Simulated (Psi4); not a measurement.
# Excited-state calculation of SiH₂ClO

SiH₂ClO, multiplicity 2, computed with TDDFT (wB97X-D)/STO-3G, UKS (Psi4 1.11).

The geometry was optimised with wB97X-D/STO-3G.

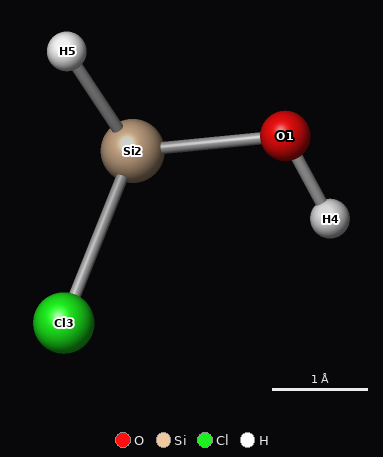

Figure 1. The structure (ball-and-stick view, seen on its broad side; atoms are numbered from 1 in the order of the input). Bond lengths as drawn: Cl–Si 2.12 Å, H–O 1.02 Å, H–Si 1.46 Å and O–Si 1.70 Å.

Input (clh2osi.inp):
```python
memory 1600 mb

molecule molecule1 {
  0 2
  O
  Si 1 1.697823
  Cl 2 2.123226 1 106.29947
  H 1 1.015906 2 106.72911 3 52.16826
  H 2 1.459308 1 103.08142 4 161.76839
  units angstrom
  symmetry c1
}

set globals {
  basis     STO-3G
  reference uks
  save_jk   true
}

from psi4.driver.procrouting.response.scf_response import tdscf_excitations
result, w = energy('wb97x-d', return_wfn=True)
states = tdscf_excitations(w, states=6, tda=False)
```

Run on 1 thread of Intel Xeon @ 2.50GHz (Skylake/Cascade Lake), 189 GiB of memory available, shared host.

Command:
```bash
psi4 -i clh2osi.inp -o clh2osi.out -n 1
```

Output:
```
Psi4 1.11 release

   => Loading Basis Set <=

    Name: STO-3G
    Role: ORBITAL
    Keyword: BASIS

   => WB97X-D: Empirical Dispersion <=

    Chai and Head-Gordon Dispersion Correction

        s6 =       1.000000

         ---------------------------------------------------------
                                   SCF
                              UKS Reference
                        1 Threads,   1525 MiB Core
         ---------------------------------------------------------

  ==> Geometry <==

    Molecular point group: c1
    Full point group: C1

    Geometry (in Angstrom), charge = 0, multiplicity = 2:

       Center              X                  Y                   Z               Mass
    ------------   -----------------  -----------------  -----------------  -----------------
         O           -0.007104101380     0.881752796801    -1.599108818835    15.994914619570
         SI          -0.007104101380     0.881752796801     0.098714181165    27.976926534650
         CL          -0.007104101380    -1.156136266367     0.694614183932    34.968852682000
         H           -0.775522711201     0.285024131195    -1.891534434270     1.007825032230
         H            1.331971176071     1.358579478280     0.429007317652     1.007825032230

  Running in c1 symmetry.

  Rotational constants: A =      0.66210  B =      0.13626  C =      0.11623 [cm^-1]
  Rotational constants: A =  19849.14596  B =   4084.83994  C =   3484.62282 [MHz]
  Nuclear repulsion =  138.223434258791713

  Charge       = 0
  Multiplicity = 2
  Electrons    = 41
  Nalpha       = 21
  Nbeta        = 20

  ==> Algorithm <==

  SCF Algorithm Type is DF.
  DIIS enabled.
  MOM disabled.
  Fractional occupation disabled.
  Guess Type is SAD.
  Energy threshold   = 1.00e-06
  Density threshold  = 1.00e-06
  Integral threshold = 1.00e-12

  ==> Primary Basis <==

  Basis Set: STO-3G
    Blend: STO-3G
    Number of shells: 15
    Number of basis functions: 25
    Number of Cartesian functions: 25
    Spherical Harmonics?: true
    Max angular momentum: 1

  ==> DFT Potential <==

   => LibXC <=

    Version 7.1.2

   => Composite Functional: WB97X-D <=

    wB97X-D Hyb-GGA Exchange-Correlation Functional

    Deriv               =              1
    GGA                 =           TRUE
    Meta                =          FALSE

    Exchange Hybrid     =           TRUE
    MP2 Hybrid          =          FALSE

   => Exchange-Correlation Functionals <=

    1.0000   wB97X-D range-separated functional

   => Exact (HF) Exchange <=

    0.7780            HF,LR [omega = 0.2000]
    0.2220               HF

   => LibXC Density Thresholds  <==

    XC_HYB_GGA_XC_WB97X_D:  1.00E-14

   => Molecular Quadrature <=

    Radial Scheme          =       TREUTLER
    Pruning Scheme         =           NONE
    Nuclear Scheme         =       TREUTLER

    Blocking Scheme        =         OCTREE
    BS radius alpha        =              1
    Pruning alpha          =              1
    Radial Points          =             75
    Spherical Points       =            302
    Total Points           =         105207
    Total Blocks           =            844
    Max Points             =            256
    Max Functions          =             23
    Weights Tolerance      =       1.00E-15

   => Loading Basis Set <=

    Name: (STO-3G AUX)
    Role: JKFIT
    Keyword: DF_BASIS_SCF

  ==> Integral Setup <==

  DFHelper Memory: AOs need 0.006 GiB; user supplied 1.062 GiB.
  SCF_SUBTYPE=INCORE selected. In-core MEM_DF algorithm will be used.
  Using in-core AOs.

  ==> MemDFJK: Density-Fitted J/K Matrices <==

    J tasked:                   Yes
    K tasked:                   Yes
    wK tasked:                  Yes
    Omega:                2.000E-01
    Memory [MiB]:              1087
    Algorithm:                 Core
    Schwarz Cutoff:           1E-12
    Mask sparsity (%):       3.8400
    Fitting Condition:        1E-10

   => Auxiliary Basis Set <=

  Basis Set: (STO-3G AUX)
    Blend: DEF2-UNIVERSAL-JKFIT
    Number of shells: 113
    Number of basis functions: 369
    Number of Cartesian functions: 443
    Spherical Harmonics?: true
    Max angular momentum: 4

  Cached 100.0% of DFT collocation blocks in 0.056 [GiB].

  Minimum eigenvalue in the overlap matrix is 3.2103991222E-01.
  Reciprocal condition number of the overlap matrix is 1.6805633321E-01.
    Using symmetric orthogonalization.

  ==> Pre-Iterations <==

  SCF Guess: Superposition of Atomic Densities via on-the-fly atomic UHF (no occupation information).

   -------------------------
    Irrep   Nso     Nmo
   -------------------------
     A         25      25
   -------------------------
    Total      25      25
   -------------------------

  ==> Iterations <==

                           Total Energy        Delta E     RMS |[F,P]|

   @DF-UKS iter SAD:  -815.27942922888269   -8.15279e+02   0.00000e+00
   @DF-UKS iter   1:  -816.59645033859238   -1.31702e+00   1.22515e-02 ADIIS/DIIS
   @DF-UKS iter   2:  -816.62830158213274   -3.18512e-02   1.20626e-02 ADIIS/DIIS
   @DF-UKS iter   3:  -816.68440475441309   -5.61032e-02   1.39750e-03 ADIIS/DIIS
   @DF-UKS iter   4:  -816.68542461240031   -1.01986e-03   3.04060e-04 ADIIS/DIIS
   @DF-UKS iter   5:  -816.68549772992208   -7.31175e-05   9.05243e-05 DIIS
   @DF-UKS iter   6:  -816.68551249131042   -1.47614e-05   2.55881e-05 DIIS
   @DF-UKS iter   7:  -816.68551403361710   -1.54231e-06   6.70923e-06 DIIS
   @DF-UKS iter   8:  -816.68551413558907   -1.01972e-07   1.56968e-06 DIIS
   @DF-UKS iter   9:  -816.68551414128933   -5.70026e-09   4.01883e-07 DIIS
  Energy and wave function converged.

  ==> Post-Iterations <==

   Electrons on quadrature grid:
      Nalpha   =   20.9999942499 ; deviation = -5.750e-06
      Nbeta    =   19.9999952658 ; deviation = -4.734e-06
      Ntotal   =   40.9999895157 ; deviation = -1.048e-05

   @Spin Contamination Metric:   2.224366589E-03
   @S^2 Expected:                7.500000000E-01
   @S^2 Observed:                7.522243666E-01
   @S   Expected:                5.000000000E-01
   @S   Observed:                5.000000000E-01

    Orbital Energies [Eh]
    ---------------------

    Alpha Occupied:

       1A   -100.538909     2A    -65.549767     3A    -19.012010
       4A     -9.302290     5A     -7.065648     6A     -7.053096
       7A     -7.052475     8A     -5.243549     9A     -3.532880
      10A     -3.532013    11A     -3.530004    12A     -1.059204
      13A     -0.821960    14A     -0.588454    15A     -0.474834
      16A     -0.411457    17A     -0.367559    18A     -0.342557
      19A     -0.307736    20A     -0.296963    21A     -0.212572

    Alpha Virtual:

      22A      0.249911    23A      0.309206    24A      0.395158
      25A      0.457218

    Beta Occupied:

       1A   -100.538338     2A    -65.545844     3A    -19.008610
       4A     -9.301891     5A     -7.064224     6A     -7.052603
       7A     -7.052331     8A     -5.238213     9A     -3.530083
      10A     -3.527668    11A     -3.519585    12A     -1.044761
      13A     -0.815446    14A     -0.573165    15A     -0.459861
      16A     -0.393284    17A     -0.337535    18A     -0.324144
      19A     -0.299829    20A     -0.284186

    Beta Virtual:

      21A      0.053481    22A      0.271697    23A      0.329089
      24A      0.418260    25A      0.468990

    Final Occupation by Irrep:
              A
    DOCC [    20 ]
    SOCC [     1 ]
    NA   [    21 ]
    NB   [    20 ]

  @DF-UKS Final Energy:  -816.68551414128933

   => Energetics <=

    Nuclear Repulsion Energy =            138.2234342587917126
    One-Electron Energy =               -1408.4727574929756884
    Two-Electron Energy =                 495.9705212217115786
    DFT Exchange-Correlation Energy =     -42.4059279506694438
    Empirical Dispersion Energy =          -0.0007841781474727
    VV10 Nonlocal Energy =                  0.0000000000000000
    Total Energy =                       -816.6855141412893317

  UHF NO Occupations:
  HONO-2 :   19  A 1.9998061
  HONO-1 :   20  A 1.9991522
  HONO-0 :   21  A 1.0000000
  LUNO+0 :   22  A 0.0008478
  LUNO+1 :   23  A 0.0001939
  LUNO+2 :   24  A 0.0000466
  LUNO+3 :   25  A 0.0000242

Computation Completed

Properties will be evaluated at   0.000000,   0.000000,   0.000000 [a0]

Properties computed using the SCF density matrix

 Multipole Moments:

 ------------------------------------------------------------------------------------
     Multipole            Electronic (a.u.)      Nuclear  (a.u.)        Total (a.u.)
 ------------------------------------------------------------------------------------

 L = 1.  Multiply by 2.5417464519 to convert [e a0] to [Debye]
 Dipole X            :         -1.0096511            0.5279678           -0.4816833
 Dipole Y            :         -1.7347156            2.6226538            0.8879382
 Dipole Z            :          1.6696776           -2.0124790           -0.3428013
 Magnitude           :                                                    1.0667548

 ------------------------------------------------------------------------------------

	total time  =          8 seconds =       0.13 minutes

******************************************************************************************
**********                               WARNING                                **********
**********       The names of excited state variables changed between 1.5       **********
**********     and 1.6. For a quick solution, remove the symmetry specifier     **********
**********   from the variable name. For full details, see 'Notes on Psivars'   **********
**********                        in the documentation.                         **********
******************************************************************************************

         ---------------------------------------------------------
                         TDSCF excitation energies
         ---------------------------------------------------------

  ==> Options <==

     Residual threshold  : 1.0000e-04
     Initial guess       : denominators
     Reference           : UHF
     Solver type         : RPA (Hamiltonian)

  ==> Requested Excitations <==

      6 singlet states with A symmetry

  ==> Seeking the lowest 6 singlet states with A symmetry

                        Generalized Hamiltonian Solver

  ==> Options <==

    Max number of iterations        = 60
    Eigenvector tolerance           = 1.0000e-04
    Max number of expansion vectors = 1200

  => Iterations <=
                              Max[D[value]]     Max[|R|]   # vectors
  HamiltonianSolver iter   1:   2.59173e-01  1.36535e-01     24
  HamiltonianSolver iter   2:   8.71741e-03  2.70755e-02     36
  HamiltonianSolver iter   3:   3.29124e-04  5.86803e-03     48
  HamiltonianSolver iter   4:   1.02026e-05  1.41238e-03     60
  HamiltonianSolver iter   5:   1.91206e-07  1.15116e-04     72
  HamiltonianSolver iter   6:   1.58374e-09  7.06644e-05     76      Converged

******************************************************************************************
**********                               WARNING                                **********
**********  Length-gauge rotatory strengths are **NOT** gauge-origin invariant  **********
******************************************************************************************

                                    Excitation Energy         Total Energy        Oscillator Strength             Rotatory Strength
     #   Sym: GS->ES (Trans)        au              eV              au          au (length)    au (velocity)    au (length)    au (velocity)
    ---- -------------------- --------------- --------------- --------------- --------------- --------------- --------------- ---------------
     1        A->A (1 A)       0.13734         3.73710        -816.54818       0.0112          0.0022         -0.0511         -0.0113
     2        A->A (1 A)       0.16742         4.55564        -816.51810       0.0100          0.0058         -0.0353         -0.0014
     3        A->A (1 A)       0.19151         5.21118        -816.49401       0.0167          0.0023         -0.0117         -0.0018
     4        A->A (1 A)       0.20145         5.48176        -816.48406       0.0357          0.0249          0.0698          0.0418
     5        A->A (1 A)       0.24563         6.68385        -816.43989       0.0105          0.0197          0.0245          0.0338
     6        A->A (1 A)       0.25655         6.98100        -816.42897       0.0576          0.0368          0.0139          0.0083

Contributing excitations and de-excitations
Only contributions with abs(coeff) > 1.00e-01 will be printed:

Excited State    1 (1 A):   0.13734 au   331.77 nm f = 0.0112
Alpha orbitals:
  Sums of squares: Xssq =  8.466630e-03; Yssq =  1.961772e-03; Xssq - Yssq =  6.504857e-03
Beta orbitals:
  Sums of squares: Xssq =  9.952569e-01; Yssq =  1.761767e-03; Xssq - Yssq =  9.934951e-01
     17a (b) ->  21a (b)   -0.127671 ( 1.630%)
     18a (b) ->  21a (b)   -0.189407 ( 3.588%)
     19a (b) ->  21a (b)   -0.274490 ( 7.534%)
     20a (b) ->  21a (b)   -0.918847 (84.428%)

Excited State    2 (1 A):   0.16742 au   272.16 nm f = 0.0100
Alpha orbitals:
  Sums of squares: Xssq =  1.355048e-02; Yssq =  2.029582e-03; Xssq - Yssq =  1.152090e-02
Beta orbitals:
  Sums of squares: Xssq =  9.892286e-01; Yssq =  7.494734e-04; Xssq - Yssq =  9.884791e-01
     19a (b) ->  21a (b)   -0.946044 (89.500%)
     20a (b) ->  21a (b)    0.282757 ( 7.995%)

Excited State    3 (1 A):   0.19151 au   237.92 nm f = 0.0167
Alpha orbitals:
  Sums of squares: Xssq =  2.144924e-02; Yssq =  1.407569e-03; Xssq - Yssq =  2.004168e-02
     21a (a) ->  22a (a)   -0.114019 ( 1.300%)
Beta orbitals:
  Sums of squares: Xssq =  9.805124e-01; Yssq =  5.540306e-04; Xssq - Yssq =  9.799583e-01
     16a (b) ->  21a (b)    0.121257 ( 1.470%)
     17a (b) ->  21a (b)    0.105987 ( 1.123%)
     18a (b) ->  21a (b)    0.943200 (88.963%)
     20a (b) ->  21a (b)   -0.199488 ( 3.980%)

Excited State    4 (1 A):   0.20145 au   226.18 nm f = 0.0357
Alpha orbitals:
  Sums of squares: Xssq =  3.256354e-02; Yssq =  3.828642e-03; Xssq - Yssq =  2.873490e-02
Beta orbitals:
  Sums of squares: Xssq =  9.727841e-01; Yssq =  1.519018e-03; Xssq - Yssq =  9.712651e-01
     17a (b) ->  21a (b)   -0.964812 (93.086%)
     18a (b) ->  21a (b)    0.137900 ( 1.902%)

Excited State    5 (1 A):   0.24563 au   185.50 nm f = 0.0105
Alpha orbitals:
  Sums of squares: Xssq =  4.171122e-02; Yssq =  2.108949e-03; Xssq - Yssq =  3.960227e-02
     21a (a) ->  22a (a)   -0.153453 ( 2.355%)
Beta orbitals:
  Sums of squares: Xssq =  9.609399e-01; Yssq =  5.421933e-04; Xssq - Yssq =  9.603977e-01
     15a (b) ->  21a (b)    0.104491 ( 1.092%)
     16a (b) ->  21a (b)   -0.956859 (91.558%)
     18a (b) ->  21a (b)    0.101823 ( 1.037%)

Excited State    6 (1 A):   0.25655 au   177.60 nm f = 0.0576
Alpha orbitals:
  Sums of squares: Xssq =  9.457691e-01; Yssq =  5.083396e-04; Xssq - Yssq =  9.452607e-01
     21a (a) ->  22a (a)    0.964266 (92.981%)
Beta orbitals:
  Sums of squares: Xssq =  5.639486e-02; Yssq =  1.655596e-03; Xssq - Yssq =  5.473926e-02
     16a (b) ->  21a (b)   -0.130129 ( 1.693%)
     17a (b) ->  22a (b)    0.118672 ( 1.408%)
     18a (b) ->  21a (b)    0.113371 ( 1.285%)

******************************************************************************************
**********                               WARNING                                **********
**********       The names of excited state variables changed between 1.5       **********
**********     and 1.6. For a quick solution, remove the symmetry specifier     **********
**********   from the variable name. For full details, see 'Notes on Psivars'   **********
**********                        in the documentation.                         **********
******************************************************************************************

    Psi4 run time: 0:00:31.52
```

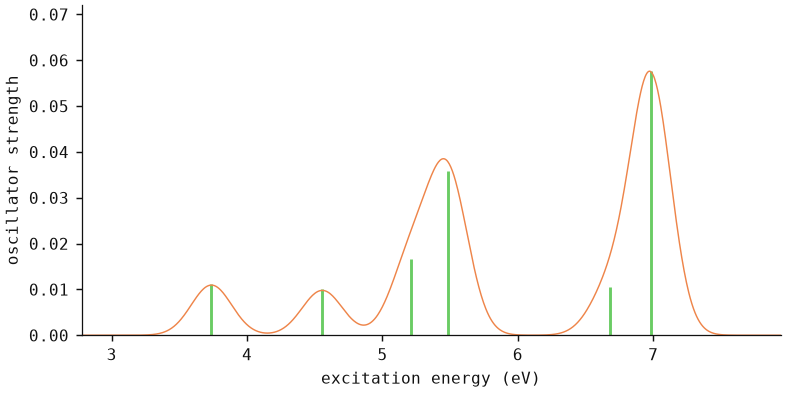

Figure 2. Computed excitations as sticks (degenerate states added up, dark ones marked on the axis), with a Gaussian envelope of 0.35 eV full width at half maximum, scaled to the tallest. Of the 6 states the lowest lies at 3.74 eV (f = 0.011); the strongest line is at 6.98 eV, or 178 nm (f = 0.058).

Key numbers:

- outcome: converged
- total energy: −816.685514 hartree
- dispersion energy: −0.000784 hartree
- basis functions: 25
- ⟨S²⟩: 0.752
- dipole moment: 2.71 D
- lowest excitation: 3.74 eV
- wall time: 35 s
- peak memory: 0.27 GiB
